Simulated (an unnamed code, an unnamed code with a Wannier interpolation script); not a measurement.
# MoSO (2H monolayer (Janus)): what limits a Wannier interpolation of GW

Wanted: errors and cost of interpolated bands of MoSO (2H monolayer (Janus)) under coarser or faulty settings.

Calculated with the unnamed code; maximally localised Wannier functions, PBE, plane waves, PAW.

### Step 1. Starting point

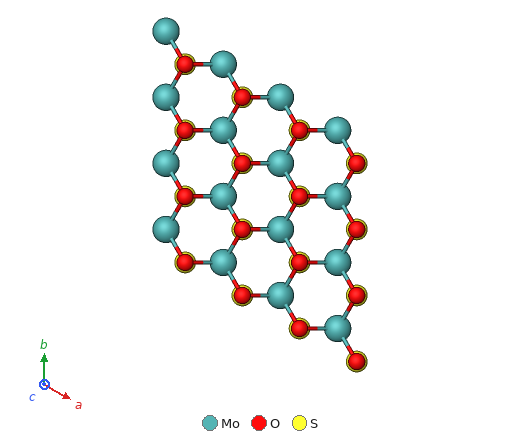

Start, viewed from above; molybdenum teal, oxygen red, sulfur yellow. 4×4×1 cells are drawn.

The cell holds 3 atoms: 1 Mo, 1 O and 1 S. Its edges and angles: a = 3.000 Å, b = 3.000 Å, c = 28.800 Å, α = 90.0°, β = 90.0°, γ = 120.0°. Vacuum lies along c.

The structure was relaxed with PBE. The structure was generated from a model, not taken from a measurement. The runs that relaxed it are not among those shown. The default PAW set here is soft_2. Its files were made with PBE. The Coulomb interaction is cut off across the vacuum.

### Step 2. Wannier model on 24×24×1

Localised functions give a small Hamiltonian that interpolates between mesh points at no cost.

input.yaml

```yaml
crystal:
  lattice:
    - [3.0000207014, 0.0, 0.0]
    - [-1.5000103507, 2.5980941393, 0.0]
    - [0.0, 0.0, 28.8]
  atoms:
    - { symbol: Mo, position: [0.3333333333, 0.6666666667, 0.5083344831] }
    - { symbol: O, position: [0.6666666667, 0.3333333333, 0.5482179955] }
    - { symbol: S, position: [0.6666666667, 0.3333333333, 0.4517820045] }
  periodic: [true, true, false]
kpoints:
  mp_grid: { grid: [12, 12, 1] }
hamiltonian:
  xc: pbe
scf:
  occupations: { method: fixed }
  n_extra_bands: 110
output:
  wannier:
    kmesh: [24, 24, 1]
    projections:
      - { species: Mo, l: d, shell: 4 }
      - { species: O, l: p, shell: 2 }
      - { species: S, l: p, shell: 3 }
    minimise: true
    write_hr: true
    seedname: w
    conv_tol: 1.0e-07
    max_iter: 4000
    disentanglement:
      window: [-12.92, -0.21]
      frozen_window: [-12.92, -3.21]
      conv_tol: 1.0e-08
```

Started as:

```
$ dft run input.yaml --threads 4 --pin off --max-ram 18432MiB --backend cpu --events-out ev --progress --plain --runs-dir out
```

Numbers of over 12 decimals in the logs are rounded to 6 here.

Output:

```text
scf.n_extra_bands = 110 over 13 filled bands (N_el = 26.0): the run solves 123 bands
Engine: dft, aarch64-unknown-linux-gnu
Pseudopotentials: kind: paw
Pseudopotential: Mo, paw, valence charge 14, recommended cutoff 420 eV (normal), Mo.paw
Pseudopotential: O, paw, valence charge 6, recommended cutoff 420 eV (normal), O.paw
Pseudopotential: S, paw, valence charge 6, recommended cutoff 420 eV (normal), S.paw
Functional definition: PBE
  parameter kappa = 0.804
  parameter beta = 0.066725
  exchange = pbe_x(kappa = kappa, mu = beta*pi^2/3)
  correlation = pbe_c(beta = beta)
Crystal: 3 atoms, lattice volume = 224.477 Å³
Basis set: ecut = 420 eV, 4249 PW (Γ)
Bands: 123, of which v1, the nominal top of the filled ones, is band 13 counted from 1 (12 counted from 0)
Symmetry: 6 space group operations
Space group: P3m1 (ITA 156), of the structure as read, at distance tolerance 6.1e-5 Å
k-points: 19 of 144 (time reversal used)
Non-local potential: Mo, projectors of the file, l = 0: 3, l = 1: 2, l = 2: 2, l = 3: 1
Non-local potential: O, projectors of the file, l = 0: 2, l = 1: 2, l = 2: 1
Non-local potential: S, projectors of the file, l = 0: 2, l = 1: 2, l = 2: 2
PAW form: soft (Blöchl's): semilocal exchange-correlation on the pseudo side does not see the compensation charge
PAW one-centre angular grid: Mo, 590 points (default); XC on 64 Gauss nodes
PAW one-centre angular grid: O, 110 points (default); XC on 64 Gauss nodes
PAW one-centre angular grid: S, 110 points (default); XC on 64 Gauss nodes
Initial density: superposition of atomic densities (neutral atoms: chi_scale 0, normalization atom), corrected by the library's trained network
Initial wavefunctions: pseudopotential atomic-orbital guess
Functional: x = pbe(κ = 0.804, μ = 0.219515), c = pbe(β = 0.066725)
SCF iter   1: F=—  HF=-6426.955747 eV  |F-HF|=—  |Δ(HF+E_count)|=         —  Δρ=4.77e-3  dr2=5.22e-2  ethr=1.77e-3  ⟨swp⟩=6.6  Hψ=8673  notcnv=0  defer=2052
preconditioner: auto → none  [insulator: Δε(μ)=1.064 eV  Ē_g=32.291 eV  n_scr=16 (ndim 8)  ℏωp=10.5 eV  f_vac=0.786  ε∞_Penn≈1.1]
SCF iter   2: F=—  HF=-6426.981181 eV  |F-HF|=—  |Δ(HF+E_count)|=   2.54e-2  Δρ=6.00e-3  dr2=2.79e-1  ethr=2.01e-4  ⟨swp⟩=3.9  Hψ=2978  notcnv=0  defer=2052  recentre
SCF iter   3: F=—  HF=-6426.954421 eV  |F-HF|=—  |Δ(HF+E_count)|=   2.68e-2  Δρ=3.42e-3  dr2=4.86e-2  ethr=2.01e-4  ⟨swp⟩=3.7  Hψ=735  notcnv=0  defer=2052
SCF iter   4: F=—  HF=-6426.952666 eV  |F-HF|=—  |Δ(HF+E_count)|=   1.75e-3  Δρ=1.59e-3  dr2=5.08e-3  ethr=1.87e-4  ⟨swp⟩=1.8  Hψ=2592  notcnv=0  defer=2052
SCF iter   5: F=—  HF=-6426.953734 eV  |F-HF|=—  |Δ(HF+E_count)|=   1.07e-3  Δρ=6.53e-4  dr2=4.51e-4  ethr=1.95e-5  ⟨swp⟩=3.2  Hψ=738  notcnv=0  defer=2052
SCF iter   6: F=—  HF=-6426.954042 eV  |F-HF|=—  |Δ(HF+E_count)|=   3.08e-4  Δρ=1.83e-4  dr2=4.76e-5  ethr=1.74e-6  ⟨swp⟩=3.3  Hψ=725  notcnv=0  defer=2052
SCF iter   7: F=—  HF=-6426.954065 eV  |F-HF|=—  |Δ(HF+E_count)|=   2.33e-5  Δρ=4.20e-5  dr2=1.05e-5  ethr=1.83e-7  ⟨swp⟩=2.7  Hψ=1517  notcnv=0  defer=2051
SCF iter   8: F=—  HF=-6426.954066 eV  |F-HF|=—  |Δ(HF+E_count)|=   9.97e-7  Δρ=1.70e-5  dr2=1.16e-6  ethr=4.06e-8  ⟨swp⟩=2.9  Hψ=553  notcnv=0  defer=2051
SCF iter   9: F=-6426.954067 eV  HF=-6426.954067 eV  |F-HF|=2.62e-9  |Δ(HF+E_count)|=   1.85e-7  Δρ=3.61e-6  dr2=2.21e-8  ethr=3.85e-10  ⟨swp⟩=28.6  Hψ=41840  notcnv=0
SCF 1 converged in 9 iterations: F = -6426.954067 eV  dr2 = 2.21e-8
[...]
NSCF: frozen V_eff on 63 k-points
the Wannier pass solved 63 of the 576 points of its mesh, and has the states at the others by symmetry: states obtained by the crystal's operations at points that were solved too leave a residual of 7.22e-13 eV (read by the count's bands and the next), within 5.56e-6 eV
SCF converged after 9 iterations
Free energy (F): -6426.954067 eV
Harris-Foulkes:  -6426.954067 eV  (|F-HF|=2.62e-9)
Internal energy: -6426.954067 eV  (E = F + TS)
E sigma→0 (E₀):  -6426.954067 eV
Fermi energy:    -5.797448 eV
--- Per-component energies (eV) ---
  E_band       = -610.381289
  E_kinetic    = 722.103389
  E_local      = -48316.610496  (includes V_loc(G=0)·N_el)
  E_nonlocal   = 217.784481
  E_hartree    = 23680.022900
  E_xc         = -354.473920
  E_vxc        = -410.737939  (∫ρ·V_xc dr)
  E_paw        = -3958.429144  (= ΣΔE_a)
  E_vpaw       = -182.976659  (= ΣTr[D̂ρ^β])
  E_aug_tail   = 0.002451  (compensation charges beyond the density's cutoff)
  E_ewald      = 21582.646272
  E_smearing   = -0.000000  (= −TS)
  E_closure    = 0.000000  (closes the sum)
  Σ components = -6426.954067   (vs F -6426.954067, Δ=0.00e0)
--- Band table (eV; the first three rows and the last of 19) ---
  k-point 0: bands = [... 9 lower, -9.0328, -8.0063, -8.0063, -5.7974, -3.7569, -3.7569, -3.1670, -3.1670, ... 106 higher]
  k-point 1: bands = [... 9 lower, -9.0717, -8.1456, -8.1105, -5.9239, -3.8120, -3.7115, -3.3940, -3.1103, ... 106 higher]
  k-point 2: bands = [... 9 lower, -9.4240, -8.3364, -8.2994, -6.3454, -4.0075, -3.7573, -3.4932, -2.8124, ... 106 higher]
  k-point 18: bands = [... 9 lower, -10.5553, -9.6030, -8.8161, -6.8373, -4.7100, -3.0242, -2.5171, -1.8236, ... 106 higher]
  ° read free of the cell's end (the report's vacuum.weakly_bound_levels)
  °? not known for the slab's own: over its row's bound_up_to_ev there, or no deeper under its free states than its continued_xc_part_ev in size
Wannier search: line search 1 of at most 4000: gauge-dependent spread (as the search counts it) 0.7857092 Å², largest recent change 3.7e-1 Å² and fall left 5.1e-5 Å² against conv_tol 1.0e-7 Å², 0 stops escaped
```

The job ended after 2.3 min (4 threads of Arm Neoverse V1, shared host; peak memory 5.5 GiB).

This step gave:

```yaml
gauge_invariant_spread: 14.14 Å²
diagonal_spread: 0.01483 Å²
off_diagonal_spread: 0.7421 Å²
total_spread: 14.90 Å²
least_projectability: 0.5382
localisation_steps: 54
disentanglement_steps: 28
r_m_s_interpolation_error: 2.66e-5 eV
r_m_s_error_near_the_gap: 3.03e-5 eV
```

Near the gap the model misses directly solved bands by 0.0 meV r.m.s. and by 0 meV at most in the window tested. This tests the starting bands, not the corrections carried with them.

### Step 3. Wannier model on 12×12×1

input.yaml, as its differences from that of step 2:

```diff
@@ -19,3 +19,3 @@
   wannier:
-    kmesh: [24, 24, 1]
+    kmesh: [12, 12, 1]
     projections:
```

Output:

```text
[...]
Crystal: 3 atoms, lattice volume = 224.477 Å³
Basis set: ecut = 420 eV, 4249 PW (Γ)
Bands: 123, of which v1, the nominal top of the filled ones, is band 13 counted from 1 (12 counted from 0)
[... 1 set-up line as in the run before ...]
[...]
k-points: 19 of 144 (time reversal used)
[...]
SCF iter   1: F=—  HF=-6426.955747 eV  |F-HF|=—  |Δ(HF+E_count)|=         —  Δρ=4.77e-3  dr2=5.22e-2  ethr=1.77e-3  ⟨swp⟩=6.6  Hψ=8673  notcnv=0  defer=2052
[...]
SCF iter   9: F=-6426.954067 eV  HF=-6426.954067 eV  |F-HF|=2.62e-9  |Δ(HF+E_count)|=   1.85e-7  Δρ=3.61e-6  dr2=2.21e-8  ethr=3.85e-10  ⟨swp⟩=28.6  Hψ=41840  notcnv=0
SCF 1 converged in 9 iterations: F = -6426.954067 eV  dr2 = 2.21e-8
[...]
NSCF: frozen V_eff on 21 k-points
[...]
SCF converged after 9 iterations
Free energy (F): -6426.954067 eV
[...]
Internal energy: -6426.954067 eV  (E = F + TS)
E sigma→0 (E₀):  -6426.954067 eV
Fermi energy:    -5.797448 eV
[...]
--- Band table (eV; the first three rows and the last of 19) ---
  k-point 0: bands = [... 9 lower, -9.0328, -8.0063, -8.0063, -5.7974, -3.7569, -3.7569, -3.1670, -3.1670, ... 106 higher]
  k-point 1: bands = [... 9 lower, -9.0717, -8.1456, -8.1105, -5.9239, -3.8120, -3.7115, -3.3940, -3.1103, ... 106 higher]
  k-point 2: bands = [... 9 lower, -9.4240, -8.3364, -8.2994, -6.3454, -4.0075, -3.7573, -3.4932, -2.8124, ... 106 higher]
  k-point 18: bands = [... 9 lower, -10.5553, -9.6030, -8.8161, -6.8373, -4.7100, -3.0242, -2.5171, -1.8236, ... 106 higher]
  ° read free of the cell's end (the report's vacuum.weakly_bound_levels)
[...]
```

It took 50 s on 4 threads; peak memory 1.7 GiB.

Numbers from this step:

| Property | Result |
| --- | --- |
| gauge-invariant spread | 13.97 Å² |
| diagonal spread | 0.01401 Å² |
| off-diagonal spread | 0.7573 Å² |
| total spread | 14.74 Å² |
| least projectability | 0.5382 |
| localisation steps | 52 |
| disentanglement steps | 13 |
| r.m.s. interpolation error | 1.60e-4 eV |
| r.m.s. error near the gap | 1.52e-4 eV |

Near the gap the model misses directly solved bands by 0.2 meV r.m.s. and by 1 meV at most in the window tested. This tests the starting bands, not the corrections carried with them.

Frozen up to 2.59 eV; above it the model need not follow the bands. Electronic bands along the path, in eV, zero at the valence-band top; v1 is the highest filled band, c1 the lowest empty one:

```
point     v4     v3     v2     v1    c1    c2    c3    c4
    Γ  -3.24  -2.21  -2.21   0.00  2.04  2.04  2.63  2.63
    M  -4.85  -2.81  -2.15  -1.12  1.94  2.12  3.20  3.97
    K  -4.76  -3.81  -3.02  -1.04  1.09  2.77  3.28  3.97
    Γ  -3.24  -2.21  -2.21   0.00  2.04  2.04  2.63  2.63
```

The same for Kohn-Sham, solved directly:

```
point     v4     v3     v2     v1    c1    c2    c3    c4
    Γ  -3.24  -2.21  -2.21   0.00  2.04  2.04  2.63  2.63
    M  -4.85  -2.81  -2.15  -1.12  1.94  2.12  3.20  3.97
    K  -4.76  -3.81  -3.02  -1.04  1.09  2.77  3.28  3.97
    Γ  -3.24  -2.21  -2.21   0.00  2.04  2.04  2.63  2.63
```

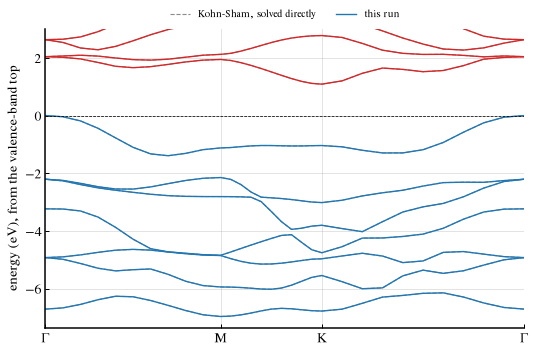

Electronic bands along the path; lines of filled and empty bands in two colours; dashed: Kohn-Sham, solved directly.

### Step 4. A faulty Wannier input

input.yaml, as its differences from that of step 3:

```diff
@@ -30,4 +30,4 @@
     disentanglement:
-      window: [-12.92, -0.21]
-      frozen_window: [-12.92, -3.21]
+      window: [-7.12, 5.59]
+      frozen_window: [-7.12, 2.59]
       conv_tol: 1.0e-08
```

Output:

```text
scf.n_extra_bands = 110 over 13 filled bands (N_el = 26.0): the run solves 123 bands
[... 10 set-up lines as in the run before ...]
Crystal: 3 atoms, lattice volume = 224.477 Å³
Basis set: ecut = 420 eV, 4249 PW (Γ)
Bands: 123, of which v1, the nominal top of the filled ones, is band 13 counted from 1 (12 counted from 0)
[... 2 set-up lines as in the run before ...]
k-points: 19 of 144 (time reversal used)
[... 7 set-up lines as in the run before ...]
[...]
SCF converged after 9 iterations
Free energy (F): -6426.954067 eV
Harris-Foulkes:  -6426.954067 eV  (|F-HF|=2.62e-9)
Internal energy: -6426.954067 eV  (E = F + TS)
E sigma→0 (E₀):  -6426.954067 eV
Fermi energy:    -5.797448 eV
--- Per-component energies (eV) ---
  E_band       = -610.381289
  E_kinetic    = 722.103389
  E_local      = -48316.610496  (includes V_loc(G=0)·N_el)
  E_nonlocal   = 217.784481
  E_hartree    = 23680.022900
  E_xc         = -354.473920
  E_vxc        = -410.737939  (∫ρ·V_xc dr)
  E_paw        = -3958.429144  (= ΣΔE_a)
  E_vpaw       = -182.976659  (= ΣTr[D̂ρ^β])
  E_aug_tail   = 0.002451  (compensation charges beyond the density's cutoff)
  E_ewald      = 21582.646272
  E_smearing   = -0.000000  (= −TS)
  E_closure    = 0.000000  (closes the sum)
  Σ components = -6426.954067   (vs F -6426.954067, Δ=0.00e0)
--- Band table (eV; the first three rows and the last of 19) ---
  k-point 0: bands = [... 9 lower, -9.0328, -8.0063, -8.0063, -5.7974, -3.7569, -3.7569, -3.1670, -3.1670, ... 106 higher]
  k-point 1: bands = [... 9 lower, -9.0717, -8.1456, -8.1105, -5.9239, -3.8120, -3.7115, -3.3940, -3.1103, ... 106 higher]
  k-point 2: bands = [... 9 lower, -9.4240, -8.3364, -8.2994, -6.3454, -4.0075, -3.7573, -3.4932, -2.8124, ... 106 higher]
  k-point 18: bands = [... 9 lower, -10.5553, -9.6030, -8.8161, -6.8373, -4.7100, -3.0242, -2.5171, -1.8236, ... 106 higher]
  ° read free of the cell's end (the report's vacuum.weakly_bound_levels)
  °? not known for the slab's own: over its row's bound_up_to_ev there, or no deeper under its free states than its continued_xc_part_ev in size
Error: output.wannier: at mesh point 52 (counted from 0) output.wannier.disentanglement.window holds 8 states for 11 functions, beside 0 of inner shells that are left out. Raise the window's top, and output.wannier.disentanglement.top_band where it is typed. No Wannier file is written
```

Run time: 49 s. Hardware: 4 threads; peak memory 1.6 GiB.

The self-consistent loop converged; the step after it was not made. The program's words: output.wannier: at mesh point 52 (counted from 0) output.wannier.disentanglement.window holds 8 states for 11 functions, beside 0 of inner shells that are left out. Raise the window's top, and output.wannier.disentanglement.top_band where it is typed. No Wannier file is written

The fault put into this input: windows typed from the Fermi level.

### Step 5. G0W0: 12×12×1 mesh, 364 empty bands, screening to 80 eV

G0W0 replaces the xc potential by the self-energy, built once from these orbitals. Only a window of levels is corrected, while the sums run over the empty bands that the input names.

This step: G0W0 on PBE, plane waves, PAW.

input.yaml, the sections that differ from step 4:

```yaml
scf:
  occupations: { method: fixed }
gw:
  n_empty_bands: 364
  ecut_chi: 80.0
  qp_bands: [v7, c4]
  screening: { model: contour_deformation }
# crystal, kpoints, hamiltonian: as in step 4
# output: removed
```

Output:

```text
[...]
Crystal: 3 atoms, lattice volume = 224.477 Å³
Basis set: ecut = 420 eV, 4249 PW (Γ)
Bands: 17, of which v1, the nominal top of the filled ones, is band 13 counted from 1 (12 counted from 0)
[... 1 set-up line as in the run before ...]
[...]
k-points: 19 of 144 (time reversal used)
[...]
1     7    -12.3944   -21.8385     5.1471   -16.5050  0.5927   -12.5817   -12.5807  root ?
[...]
18    14     -4.7102   -16.6081    -3.6689   -21.1118  0.7158    -3.8558    -3.8754  root
    18    15     -3.0244   -14.0562    -4.5093   -19.4429  0.7077    -2.1164    -2.1470  root
    18    16     -2.5173   -17.0662    -5.1521   -23.1123  0.6655    -1.5813    -1.6233  root
    18    17     -1.8238   -15.3636    -5.6512   -21.8546  0.6685    -0.9544    -0.9840  root
[key lines of the parts left out:]
SCF converged after 9 iterations
Free energy (F): -6426.954067 eV
Fermi energy:    -5.797641 eV
```

Wall time 42 min (4 threads); peak memory 2.7 GiB.

The G0W0 gap on the mesh is 1.882 eV.

### Step 6. G0W0: 6×6×1 mesh, 364 empty bands, screening to 80 eV

input.yaml, as its differences from that of step 5:

```diff
@@ -11,3 +11,3 @@
 kpoints:
-  mp_grid: { grid: [12, 12, 1] }
+  mp_grid: { grid: [6, 6, 1] }
 hamiltonian:
```

Output:

```text
[...]
Crystal: 3 atoms, lattice volume = 224.477 Å³
Basis set: ecut = 420 eV, 4249 PW (Γ)
Bands: 17, of which v1, the nominal top of the filled ones, is band 13 counted from 1 (12 counted from 0)
[... 1 set-up line as in the run before ...]
[...]
k-points: 7 of 36 (time reversal used)
[...]
0    14     -3.7561   -16.6824    -4.0784   -21.7045  0.7086    -2.7815    -2.8124  root
[...]
6    14     -4.7092   -16.5340    -3.7417   -21.1116  0.7138    -3.8522    -3.8733  root
     6    15     -3.0232   -14.0634    -4.5138   -19.4430  0.7060    -2.1289    -2.1574  root
     6    16     -2.5159   -17.0673    -5.1520   -23.1128  0.6689    -1.5756    -1.6224  root
     6    17     -1.8226   -15.3696    -5.6499   -21.8539  0.6686    -0.9565    -0.9883  root
[key lines of the parts left out:]
SCF converged after 9 iterations
Free energy (F): -6426.954445 eV
Fermi energy:    -5.797110 eV
```

It took 3.1 min on 4 threads; peak memory 2.7 GiB.

The G0W0 gap on the mesh is 1.881 eV.

### Step 7. G0W0: 12×12×1 mesh, 169 empty bands, screening to 48 eV, plasmon pole

input.yaml, the sections that differ from step 6:

```yaml
kpoints:
  mp_grid: { grid: [12, 12, 1] }
gw:
  n_empty_bands: 169
  ecut_chi: 48
  qp_bands: [v7, c4]
  screening: { model: godby_needs }
# crystal, hamiltonian, scf: as in step 6
```

Output:

```text
[...]
Crystal: 3 atoms, lattice volume = 224.477 Å³
Basis set: ecut = 420 eV, 4249 PW (Γ)
Bands: 17, of which v1, the nominal top of the filled ones, is band 13 counted from 1 (12 counted from 0)
[... 1 set-up line as in the run before ...]
[...]
k-points: 19 of 144 (time reversal used)
[...]
0    14     -3.7571   -16.7117    -3.6659   -21.7045  0.7791    -2.4190    -2.4302  root
[...]
18    14     -4.7102   -16.6081    -3.2859   -21.1118  0.7838    -3.4842    -3.4924  root
    18    15     -3.0244   -14.0562    -4.1397   -19.4429  0.7841    -1.7661    -1.7774  root
    18    16     -2.5173   -17.0662    -4.5777   -23.1123  0.7738    -1.0322    -1.0489  root
    18    17     -1.8238   -15.3636    -5.0836   -21.8546  0.7777    -0.4004    -0.4164  root
[key lines of the parts left out:]
SCF converged after 9 iterations
Free energy (F): -6426.954067 eV
Fermi energy:    -5.797641 eV
```

Elapsed: 7.5 min, on 4 threads; peak memory 1.3 GiB.

The G0W0 gap on the mesh is 2.045 eV.

### Step 8. Interpolated results

Times are wall times on 4 threads of Arm Neoverse V1, shared host, good to a factor of about two.

```
GW mesh  empty bands  cutoff (eV)            frequency  gap on mesh (eV)  gap over zone (eV)  direct gap (eV)  valence width (eV)  GW time
12×12×1          364           80  contour deformation             1.882               1.882            2.940               7.332   42 min
  6×6×1          364           80  contour deformation             1.881               1.881            2.925               7.341  3.1 min
12×12×1          169           48         plasmon pole             2.045               2.045            3.099               7.681  7.5 min
```

### Step 9. What came out

| Item | Value |
| --- | --- |
| 12×12×1 mesh, 364 empty bands, screening to 80 eV | 1.88 eV |
| 6×6×1 mesh, 364 empty bands, screening to 80 eV | 1.88 eV |
| 12×12×1 mesh, 169 empty bands, screening to 48 eV, plasmon pole | 2.04 eV |

The largest change, +0.16 eV in the gap over the zone, comes with 12×12×1 mesh, 169 empty bands, screening to 48 eV, plasmon pole. The first run is a reference, not a converged one, and where a row moves several settings no single cause can be named. Rows on another GW mesh add that mesh's corrections to the bands of the one model. Coarser Wannier mesh (12×12×1): the miss near the gap goes from under 1 (the model on 24×24×1) to under 1 meV and the total spread from 14.9 to 14.7 Å². With 6×6×1 mesh, 364 empty bands, screening to 80 eV the gap over the zone moves by −0.001 eV and that on the mesh by −0.001 eV. With 12×12×1 mesh, 169 empty bands, screening to 48 eV, plasmon pole the gap over the zone moves by +0.16 eV and that on the mesh by +0.16 eV. Gaps over the zone and on the mesh differ where an edge lies off the mesh, or where a GW run starts from another density: the starting gap over the zone is 1.087 eV, on the GW meshes it is 1.087 eV and 1.088 eV. The many-body steps are scalar-relativistic: spin-orbit coupling is not in them.

[Paths, hosts, dates, memory and timing lines, banners, echoed tables and standing remarks are left out of the program output.]

[Logs are printed without paths, hosts, clocks, repeated set-up lines and the standing remarks that a program may print on its own settings, such as how far it seeks lower states.]

[Runs of the session that timed out or met a known fault of the program may be left out.]

[Hosts, paths, dates, database ids (printed as entryN), source tags and the programs' standing remarks are cut or masked in the printed files.]
